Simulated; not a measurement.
Ge₇SbTe₈: geometry relaxation (part 1 of 3)

System: Ge₇SbTe₈ (R3m, 16 atoms in the cell).
Method: DFT PBE+D3(BJ), scalar-relativistic, plane waves, PAW, no spin polarisation.

The structure was built on a prototype by a generator; it need not be a known phase.

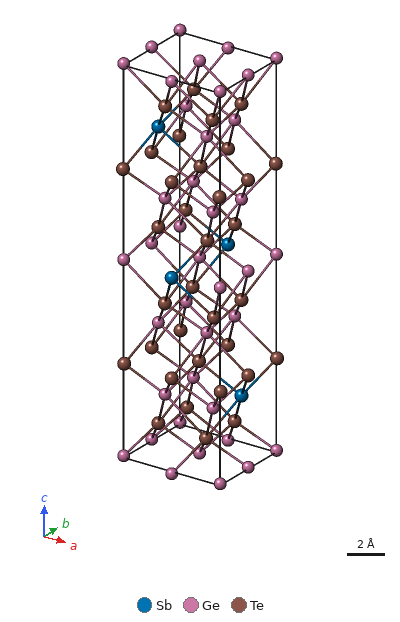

The structure as given in the input (ball-and-stick view of the cell 3 times as large as that of the calculation, set on its symmetry axes, seen slightly off an axis). Near neighbours in the crystal (not all of them lie inside the picture): Sb has 6 Te at 3.03 to 3.20 Å; Ge has 6 Te at 2.83 to 3.30 Å; Te has 6 Ge at 2.83 to 3.30 Å; Te has 5 Ge at 2.85 to 3.30 Å and 1 Sb at 3.03 to 3.20 Å.

**The input**
```yaml
crystal:
  lattice:
    - [-4.2260976663, 7.3198158758, 0.0]
    - [-8.4521953326, 0.0, 0.0]
    - [-4.2260976663, 2.4399386253, 7.3490730394]
  atoms:
    - { symbol: Sb, position: [0.4940509949, -0.0059490051, 0.5178470153] }
    - { symbol: Ge, position: [0.0056597801, 0.002401273, 0.4862791668] }
    - { symbol: Ge, position: [0.5056633427, 0.0056633427, 0.9864990447] }
    - { symbol: Ge, position: [0.00217427, 0.0056633427, 0.9864990447] }
    - { symbol: Ge, position: [0.502401273, 0.5056597801, 0.4862791668] }
    - { symbol: Ge, position: [0.0056597801, 0.5056597801, 0.4862791668] }
    - { symbol: Ge, position: [0.5056633427, 0.50217427, 0.9864990447] }
    - { symbol: Ge, position: [-0.0053252393, 0.4946747607, 1.015975718] }
    - { symbol: Te, position: [0.7379023515, 0.2379023515, 0.7862929455] }
    - { symbol: Te, position: [0.2332435331, 0.2408522221, 0.7926607118] }
    - { symbol: Te, position: [0.74256385, 0.24256385, 0.2830778228] }
    - { symbol: Te, position: [0.2317944772, 0.24256385, 0.2830778228] }
    - { symbol: Te, position: [0.7408522221, 0.7332435331, 0.7926607118] }
    - { symbol: Te, position: [0.2332435331, 0.7332435331, 0.7926607118] }
    - { symbol: Te, position: [0.74256385, 0.7317944772, 0.2830778228] }
    - { symbol: Te, position: [0.237888629, 0.737888629, 0.286334113] }
basis:
  ecutwfc: 420
kpoints:
  mp_grid: { grid: [6, 6, 6] }
hamiltonian:
  xc: pbe
  dispersion: d3bj
scf:
  occupations: { method: gaussian, width: 0.1 }
output:
  forces: true
  stress: true
  eigenvalues: true
relax:
  adjacent_minimum: "off"
  f_tol: 0.005
  max_steps: 80
  cell: { stress_tol: 0.05 }
```

Launch command:
```bash
dft run input.yaml --threads 4 --pin off --max-ram 10240MiB --backend cpu --events-out ev --progress --plain --runs-dir out
```

**The program's output**
```
Engine: dft, x86_64-unknown-linux-gnu
Pseudopotentials: kind: paw
Pseudopotential: Sb, paw, valence charge 15, recommended cutoff 420 eV (normal), Sb.paw
Pseudopotential: Ge, paw, valence charge 14, recommended cutoff 420 eV (normal), Ge.paw
Pseudopotential: Te, paw, valence charge 16, recommended cutoff 420 eV (normal), Te.paw
Functional definition: PBE
  parameter kappa = 0.804
  parameter beta = 0.06672455060314922
  exchange = pbe_x(kappa = kappa, mu = beta*pi^2/3)
  correlation = pbe_c(beta = beta)
Crystal: 16 atoms, lattice volume = 454.676 Å³
Basis set: ecut = 420 eV, 8887 PW (Γ), exchange–correlation on 120×120×120 points (8 copies of the dense FFT grid, shifted against one another)
Bands: 145, of which v1, the nominal top of the filled ones, is band 121 counted from 1 (120 counted from 0)
Symmetry: 6 space group operations
Space group: R3m (ITA 160), of the structure as read, at distance tolerance 7.7e-5 Å
k-points: 32 of 216 (time reversal used)
Non-local potential: Sb, projectors of the file, l = 0: 2, l = 1: 2, l = 2: 2, l = 3: 2
Non-local potential: Ge, projectors of the file, l = 0: 2, l = 1: 2, l = 2: 3, l = 3: 1
Non-local potential: Te, projectors of the file, l = 0: 2, l = 1: 2, l = 2: 2, l = 3: 2
PAW form: soft (Blöchl's): semilocal exchange-correlation on the pseudo side does not see the compensation charge
PAW one-centre angular grid: Sb, 590 points (default); XC on 64 Gauss nodes
PAW one-centre angular grid: Ge, 590 points (default); XC on 64 Gauss nodes
PAW one-centre angular grid: Te, 590 points (default); XC on 64 Gauss nodes
Initial density: superposition of atomic densities (neutral atoms: chi_scale 0, normalization atom), corrected by the library's trained network
Initial wavefunctions: pseudopotential atomic-orbital guess
Functional: x = pbe(κ = 0.804, μ = 0.2195149727645171), c = pbe(β = 0.06672455060314922)
SCF iter   1: F=—  HF=-92396.274540 eV  |F-HF|=—  |Δ(HF+E_count)|=         —  Δρ=1.68e-3  dr2=3.52e-2  ethr=1.77e-3  ⟨swp⟩=6.4  Hψ=17343  notcnv=0  defer=15
preconditioner: auto → Kerker (q_TF=auto, 2.454 Å⁻¹)  [metal: Δε(μ)=0.017 eV  Ē_g=8.289 eV  σ=0.100 eV  W_gap=0.09  n_scr=118 (ndim 8)  ℏωp=15.7 eV  f_vac=0.009  D(μ)=5.76/eV (n_scr^D=26)]
SCF iter   2: F=—  HF=-92396.261160 eV  |F-HF|=—  |Δ(HF+E_count)|=   1.34e-2  Δρ=1.00e-3  dr2=1.54e-2  ethr=1.46e-5  ⟨swp⟩=2.0  Hψ=7881  notcnv=0  defer=34
SCF iter   3: F=—  HF=-92396.258516 eV  |F-HF|=—  |Δ(HF+E_count)|=   2.64e-3  Δρ=2.88e-4  dr2=1.33e-3  ethr=6.39e-6  ⟨swp⟩=2.0  Hψ=5286  notcnv=0  defer=34
SCF iter   4: F=—  HF=-92396.258245 eV  |F-HF|=—  |Δ(HF+E_count)|=   2.71e-4  Δρ=1.72e-4  dr2=3.50e-4  ethr=5.53e-7  ⟨swp⟩=2.3  Hψ=6479  notcnv=0  defer=34
SCF iter   5: F=—  HF=-92396.258214 eV  |F-HF|=—  |Δ(HF+E_count)|=   3.10e-5  Δρ=7.53e-5  dr2=3.95e-5  ethr=1.45e-7  ⟨swp⟩=2.2  Hψ=6945  notcnv=0  defer=34
SCF iter   6: F=—  HF=-92396.258187 eV  |F-HF|=—  |Δ(HF+E_count)|=   2.66e-5  Δρ=2.87e-5  dr2=7.36e-6  ethr=1.64e-8  ⟨swp⟩=2.0  Hψ=7421  notcnv=0  defer=34
SCF iter   7: F=—  HF=-92396.258187 eV  |F-HF|=—  |Δ(HF+E_count)|=   3.36e-7  Δρ=1.38e-5  dr2=1.43e-6  ethr=3.05e-9  ⟨swp⟩=2.0  Hψ=6613  notcnv=0  defer=34
SCF iter   8: F=—  HF=-92396.258186 eV  |F-HF|=—  |Δ(HF+E_count)|=   2.03e-7  Δρ=6.34e-6  dr2=3.86e-7  ethr=5.92e-10  ⟨swp⟩=2.0  Hψ=6569  notcnv=0  defer=34
SCF iter   9: F=-92396.258186 eV  HF=-92396.258186 eV  |F-HF|=2.27e-9  |Δ(HF+E_count)|=   3.04e-8  Δρ=2.22e-6  dr2=5.51e-8  ethr=4.15e-11  ⟨swp⟩=9.3  Hψ=23557  notcnv=0
WARN: dispersion: an atom stands within reach of a switch of its C6 between two reference coordination numbers of its element: through that C6 alone, e_disp changes by 0.025 eV or more while the distances to its neighbours run over a stretch of 0.05 Å that contains this geometry (sites counted from 0 in the run's list of atoms or, in a supercell that it derives, in that cell's: here a list of 16) — site 1 (Ge): coordination number 3.325 (about 3.03 to 3.62 with every neighbour 0.05 Å farther or nearer), switch near 3.408 between the references 2.919 (weight 0.66) and 3.897 (weight 0.34), e_disp changing by some 0.04 eV; site 2 (Ge): coordination number 3.341 (about 3.05 to 3.64 with every neighbour 0.05 Å farther or nearer), switch near 3.408 between the references 2.919 (weight 0.63) and 3.897 (weight 0.37), e_disp changing by some 0.04 eV; site 3 (Ge): coordination number 3.341 (about 3.05 to 3.64 with every neighbour 0.05 Å farther or nearer), switch near 3.408 between the references 2.919 (weight 0.63) and 3.897 (weight 0.37), e_disp changing by some 0.04 eV; site 4 (Ge): coordination number 3.325 (about 3.03 to 3.62 with every neighbour 0.05 Å farther or nearer), switch near 3.408 between the references 2.919 (weight 0.66) and 3.897 (weight 0.34), e_disp changing by some 0.04 eV; and 3 more; some 0.27 eV in sum. This is how the published method behaves, and the energy and the forces stay consistent. Where you compare this geometry's total energy with another's, compare their components.e_disp too, and, where the geometries are yours to choose, keep both on one side of the switch, which a site's coordination number tells: a relaxation that ends in reach of it can search the other side under relax.adjacent_minimum: search, except where no move that the cell, the constraints and the symmetry allow carries the atom there
SCF 1 converged in 9 iterations: F = -92396.258186 eV  dr2 = 5.51e-8
  greatest PAW one-centre occupation: 0.998 electrons in one spin orbital (limit 2), on the Ge atom at site 1 (counted from 0), in its partial waves of l = 2
relax step   1: F+E_penalty+E_count = -92396.25818649 eV  Δ(F+E_penalty+E_count) = +0.000e0 eV  max|allowed force component| = 6.524e-2 eV/Å  Δτ_max = 0.0000 Å  P = +0.056 GPa  Ω = 454.676 Å³  (9 SCF iters, dr2 threshold 1.00e-7 eV, accepted)
Crystal: 16 atoms, lattice volume = 454.449 Å³
Initial density: handed on by an earlier stage of this run
Initial wavefunctions: those handed on with the density
iter 1 solved again at ethr=7.38e-7 eV; its pass at ethr=3.10e-3 eV (dr2=1.78e-3 eV) is discarded
SCF iter   1: F=—  HF=-92396.262969 eV  |F-HF|=—  |Δ(HF+E_count)|=         —  Δρ=6.73e-4  dr2=1.90e-3  ethr=7.38e-7  ⟨swp⟩=3.0  Hψ=20513  notcnv=0
preconditioner: auto → Kerker (q_TF=auto, 2.455 Å⁻¹)  [metal: Δε(μ)=0.024 eV  Ē_g=8.286 eV  σ=0.100 eV  W_gap=0.13  n_scr=118 (ndim 8)  ℏωp=15.7 eV  f_vac=0.008  D(μ)=5.92/eV (n_scr^D=26)]
SCF iter   2: F=—  HF=-92396.262813 eV  |F-HF|=—  |Δ(HF+E_count)|=   1.56e-4  Δρ=4.10e-4  dr2=6.90e-4  ethr=7.38e-7  ⟨swp⟩=1.0  Hψ=4642  notcnv=0
SCF iter   3: F=—  HF=-92396.262768 eV  |F-HF|=—  |Δ(HF+E_count)|=   4.58e-5  Δρ=8.53e-5  dr2=3.52e-5  ethr=2.86e-7  ⟨swp⟩=2.0  Hψ=6485  notcnv=0
SCF iter   4: F=—  HF=-92396.262778 eV  |F-HF|=—  |Δ(HF+E_count)|=   1.08e-5  Δρ=3.63e-5  dr2=1.03e-5  ethr=1.46e-8  ⟨swp⟩=2.0  Hψ=7061  notcnv=0
SCF iter   5: F=—  HF=-92396.262779 eV  |F-HF|=—  |Δ(HF+E_count)|=   8.27e-7  Δρ=1.34e-5  dr2=1.81e-6  ethr=4.28e-9  ⟨swp⟩=2.2  Hψ=6974  notcnv=0
SCF iter   6: F=—  HF=-92396.262779 eV  |F-HF|=—  |Δ(HF+E_count)|=   1.98e-7  Δρ=5.19e-6  dr2=2.75e-7  ethr=7.49e-10  ⟨swp⟩=2.6  Hψ=7989  notcnv=0
SCF iter   7: F=-92396.262779 eV  HF=-92396.262780 eV  |F-HF|=4.90e-8  |Δ(HF+E_count)|=   9.29e-8  Δρ=2.59e-6  dr2=4.66e-8  ethr=1.10e-10  ⟨swp⟩=6.0  Hψ=16834  notcnv=0
WARN: dispersion: an atom stands within reach of a switch of its C6 between two reference coordination numbers of its element: through that C6 alone, e_disp changes by 0.025 eV or more while the distances to its neighbours run over a stretch of 0.05 Å that contains this geometry (sites counted from 0 in the run's list of atoms or, in a supercell that it derives, in that cell's: here a list of 16) — site 1 (Ge): coordination number 3.341 (about 3.04 to 3.64 with every neighbour 0.05 Å farther or nearer), switch near 3.408 between the references 2.919 (weight 0.63) and 3.897 (weight 0.37), e_disp changing by some 0.04 eV; site 2 (Ge): coordination number 3.349 (about 3.05 to 3.65 with every neighbour 0.05 Å farther or nearer), switch near 3.408 between the references 2.919 (weight 0.61) and 3.897 (weight 0.39), e_disp changing by some 0.04 eV; site 3 (Ge): coordination number 3.349 (about 3.05 to 3.65 with every neighbour 0.05 Å farther or nearer), switch near 3.408 between the references 2.919 (weight 0.61) and 3.897 (weight 0.39), e_disp changing by some 0.04 eV; site 4 (Ge): coordination number 3.341 (about 3.04 to 3.64 with every neighbour 0.05 Å farther or nearer), switch near 3.408 between the references 2.919 (weight 0.63) and 3.897 (weight 0.37), e_disp changing by some 0.04 eV; and 3 more; some 0.27 eV in sum. This is how the published method behaves, and the energy and the forces stay consistent. Where you compare this geometry's total energy with another's, compare their components.e_disp too, and, where the geometries are yours to choose, keep both on one side of the switch, which a site's coordination number tells: a relaxation that ends in reach of it can search the other side under relax.adjacent_minimum: search, except where no move that the cell, the constraints and the symmetry allow carries the atom there
SCF 2 converged in 7 iterations: F = -92396.262779 eV  dr2 = 4.66e-8
  greatest PAW one-centre occupation: 0.998 electrons in one spin orbital (limit 2), on the Ge atom at site 5 (counted from 0), in its partial waves of l = 2
relax step   2: F+E_penalty+E_count = -92396.26277946 eV  Δ(F+E_penalty+E_count) = -4.593e-3 eV  max|allowed force component| = 3.272e-2 eV/Å  Δτ_max = 0.0280 Å  P = -0.017 GPa  Ω = 454.449 Å³  energy of the carried Pulay correction = +3.689e-5 eV  (7 SCF iters, dr2 threshold 2.66e-7 eV, accepted)
Crystal: 16 atoms, lattice volume = 454.221 Å³
iter 1 solved again at ethr=7.35e-8 eV; its pass at ethr=3.10e-3 eV (dr2=1.77e-4 eV) is discarded
SCF iter   1: F=—  HF=-92396.263494 eV  |F-HF|=—  |Δ(HF+E_count)|=         —  Δρ=1.93e-4  dr2=1.71e-4  ethr=7.35e-8  ⟨swp⟩=3.0  Hψ=20557  notcnv=0
preconditioner: auto → Kerker (q_TF=auto, 2.455 Å⁻¹)  [metal: Δε(μ)=0.032 eV  Ē_g=8.286 eV  σ=0.100 eV  W_gap=0.18  n_scr=118 (ndim 8)  ℏωp=15.7 eV  f_vac=0.008  D(μ)=5.90/eV (n_scr^D=26)]
SCF iter   2: F=—  HF=-92396.263494 eV  |F-HF|=—  |Δ(HF+E_count)|=   1.42e-7  Δρ=1.18e-4  dr2=7.68e-5  ethr=7.10e-8  ⟨swp⟩=1.0  Hψ=4640  notcnv=0
SCF iter   3: F=—  HF=-92396.263481 eV  |F-HF|=—  |Δ(HF+E_count)|=   1.35e-5  Δρ=1.84e-5  dr2=4.89e-6  ethr=3.19e-8  ⟨swp⟩=2.1  Hψ=5426  notcnv=0
SCF iter   4: F=—  HF=-92396.263501 eV  |F-HF|=—  |Δ(HF+E_count)|=   2.07e-5  Δρ=9.96e-6  dr2=1.30e-6  ethr=2.03e-9  ⟨swp⟩=2.0  Hψ=7065  notcnv=0
SCF iter   5: F=—  HF=-92396.263501 eV  |F-HF|=—  |Δ(HF+E_count)|=   2.24e-7  Δρ=4.85e-6  dr2=3.91e-7  ethr=5.38e-10  ⟨swp⟩=2.0  Hψ=6436  notcnv=0
SCF iter   6: F=-92396.263501 eV  HF=-92396.263501 eV  |F-HF|=1.46e-8  |Δ(HF+E_count)|=   2.16e-8  Δρ=2.07e-6  dr2=5.20e-8  ethr=2.78e-11  ⟨swp⟩=4.7  Hψ=18510  notcnv=0
WARN: dispersion: an atom stands within reach of a switch of its C6 between two reference coordination numbers of its element: through that C6 alone, e_disp changes by 0.025 eV or more while the distances to its neighbours run over a stretch of 0.05 Å that contains this geometry (sites counted from 0 in the run's list of atoms or, in a supercell that it derives, in that cell's: here a list of 16) — site 1 (Ge): coordination number 3.330 (about 3.03 to 3.63 with every neighbour 0.05 Å farther or nearer), switch near 3.408 between the references 2.919 (weight 0.65) and 3.897 (weight 0.35), e_disp changing by some 0.04 eV; site 2 (Ge): coordination number 3.366 (about 3.06 to 3.67 with every neighbour 0.05 Å farther or nearer), switch near 3.408 between the references 2.919 (weight 0.58) and 3.897 (weight 0.42), e_disp changing by some 0.04 eV; site 3 (Ge): coordination number 3.366 (about 3.06 to 3.67 with every neighbour 0.05 Å farther or nearer), switch near 3.408 between the references 2.919 (weight 0.58) and 3.897 (weight 0.42), e_disp changing by some 0.04 eV; site 4 (Ge): coordination number 3.330 (about 3.03 to 3.63 with every neighbour 0.05 Å farther or nearer), switch near 3.408 between the references 2.919 (weight 0.65) and 3.897 (weight 0.35), e_disp changing by some 0.04 eV; and 3 more; some 0.27 eV in sum. This is how the published method behaves, and the energy and the forces stay consistent. Where you compare this geometry's total energy with another's, compare their components.e_disp too, and, where the geometries are yours to choose, keep both on one side of the switch, which a site's coordination number tells: a relaxation that ends in reach of it can search the other side under relax.adjacent_minimum: search, except where no move that the cell, the constraints and the symmetry allow carries the atom there
SCF 3 converged in 6 iterations: F = -92396.263501 eV  dr2 = 5.20e-8
relax step   3: F+E_penalty+E_count = -92396.26350114 eV  Δ(F+E_penalty+E_count) = -7.217e-4 eV  max|allowed force component| = 1.822e-2 eV/Å  Δτ_max = 0.0116 Å  P = +0.002 GPa  Ω = 454.221 Å³  energy of the carried Pulay correction = +7.391e-5 eV  (6 SCF iters, dr2 threshold 6.69e-8 eV, accepted)
Crystal: 16 atoms, lattice volume = 454.230 Å³
iter 1 solved again at ethr=4.11e-8 eV; its pass at ethr=3.10e-3 eV (dr2=9.90e-5 eV) is discarded
```

Run time: the PBE+D3(BJ) cell relaxation behind this (16 atoms in its input) took 7 min on 4 threads of Intel Xeon Platinum 8375C (Ice Lake), with a peak memory of 2.7 GiB. The host was shared, so the time is rough. The program was a development build.
